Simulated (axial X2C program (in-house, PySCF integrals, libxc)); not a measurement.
AtC⁺: relativistic diatomic calculation

System: AtC⁺. The reference is closed-shell AtC⁺; the roots are vertical excitation energies. The distance is the PBE0 minimum at charge 1.
Method: EOM-EE-CCSD, two-component X2C with atomic mean-field Coulomb and Gaunt terms, At dyall-acv3z, C dyall-av3z (cores contracted) (axial X2C program (in-house, PySCF integrals, libxc)).

### Input
```
{"zs": [85, 6], "q": 1, "bas": ["dyall-acv3z", "dyall-av3z"], "r0": 2.22, "eom": "ee", "thr": -1.0, "nmax": 88}
```

The line is the task of a batch: nuclear charges, charge, bases, a first guess of the distance and further settings. This report covers the levels named above. The log is that of the reference distance 2.022 Å.

The run was one of a batch that the task file lists, launched with:
```bash
python <driver script> task.json out
```

### Output
```
two-component X2C + atomic mean field  HF
basis functions 222  fitting functions 1206  grid points 5077
iter        total energy     max residual
   1     -22915.781413797     1.16e+00
   2     -22915.818735796     1.56e-02
   3     -22915.820534744     1.30e-01
   4     -22915.822383464     2.60e-02
   5     -22915.822692029     6.44e-03
   6     -22915.822809045     8.78e-03
   7     -22915.822841630     3.04e-03
   8     -22915.822863270     2.02e-03
   9     -22915.822873580     2.77e-03
  10     -22915.822877629     1.01e-03
  11     -22915.822879230     3.22e-04
  12     -22915.822880082     6.90e-04
  13     -22915.822880399     3.46e-04
  14     -22915.822880445     4.37e-05
  15     -22915.822880448     9.06e-06
  16     -22915.822880448     5.04e-06
  17     -22915.822880448     3.98e-07
converged
one-electron -31495.87996388  Coulomb 8889.21251440  exact exchange -419.65528916  xc functional 0.00000000  nuclear repulsion 133.47199682  atomic mean-field constant -22.97213863
correlated 10  virtual 274  natural virtual 88  E(MP2) -0.255313664  MP2 remainder -0.027593249
iter   CCSD correlation   residual
   1     -0.230493022   2.09e-01
   2     -0.244102746   1.17e-01
   3     -0.250838786   5.07e-02
   4     -0.251726639   1.97e-02
   5     -0.252097327   9.63e-03
   6     -0.252145213   3.80e-03
   7     -0.252148902   2.00e-03
   8     -0.252167344   1.38e-03
   9     -0.252145927   9.53e-04
  10     -0.252165439   5.63e-04
  11     -0.252150254   3.25e-04
  12     -0.252150113   1.72e-04
  13     -0.252149401   8.46e-05
  14     -0.252149179   4.40e-05
  15     -0.252150242   1.85e-05
  16     -0.252150402   7.22e-06
  17     -0.252150432   3.55e-06
  18     -0.252150472   2.06e-06
  19     -0.252150412   1.32e-06
  20     -0.252150412   9.42e-07
(T) -0.01741924329056437  T1 0.0651  D1 0.1012  max T2 0.122
EOM-EE-CCSD roots
2*Omega      energy/Eh   energy/eV  one-particle weight
    0       0.05902341      1.6061      0.947
    0       0.07046424      1.9174      0.932
    0       0.10017441      2.7259      0.942
    0       0.15361566      4.1801      0.886
    0       0.17986526      4.8944      0.881
    2       0.07075188      1.9253      0.938
    2       0.08815495      2.3988      0.924
    2       0.11992315      3.2633      0.935
    2       0.18218919      4.9576      0.877
    4       0.08808677      2.3970      0.928
    4       0.10370020      2.8218      0.904
    4       0.19200365      5.2247      0.865
    6       0.09822949      2.6730      0.946
```

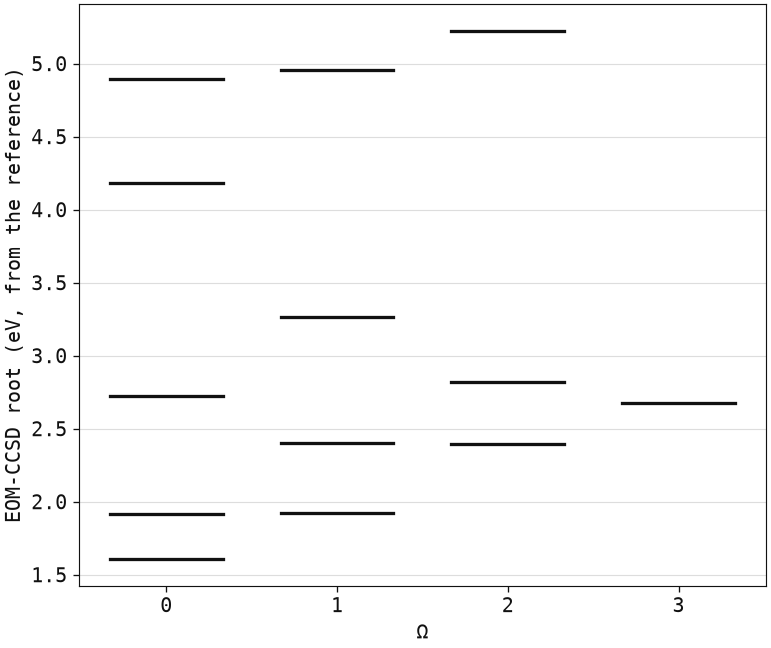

Fig. 1: EOM-CCSD roots by Ω at 2.02 Å. The lowest has Ω = 0 and lies at 1.606 eV, with one-particle weight 0.95.

### Key numbers

| quantity | value |
| --- | --- |
| outcome | converged |
| HF energy of the reference AtC⁺ | −22915.82288 hartree |
| MP2 energy of the reference AtC⁺ | −22916.07819 hartree |
| CCSD energy of the reference AtC⁺ (with the MP2 share of the virtual spinors left out of the coupled-cluster step) | −22916.10262 hartree |
| CCSD(T) energy of the reference AtC⁺ | −22916.12004 hartree |
| T1 diagnostic (spinor form; for a closed shell √2 times the usual value) | 0.065 |
| hardware | 1 thread of Arm Neoverse V2, 24 GiB of memory available, shared host |
| wall time | 20 s |
| peak memory | 0.72 GiB |
